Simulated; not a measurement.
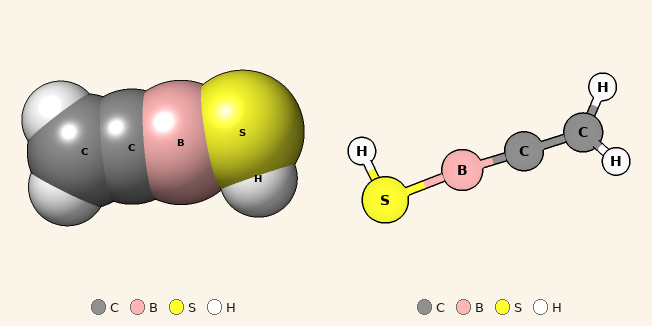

Two views of one molecule.

The computed structure is the end point of a PBE0-D4/def2-TZVP optimisation. No frequency run is at hand to confirm it as a minimum.

Description:

Formula C2H3BS. All atoms lie on one plane. Coordination: 1 C trigonal planar; 1 C linear; 1 B linear; 1 S bent.

Run time: the PBE0-D4/def2-TZVP run behind this (7 atoms in its input) took 25 s on 2 threads of AMD EPYC 7R43. The host was shared, and the program was a development build.
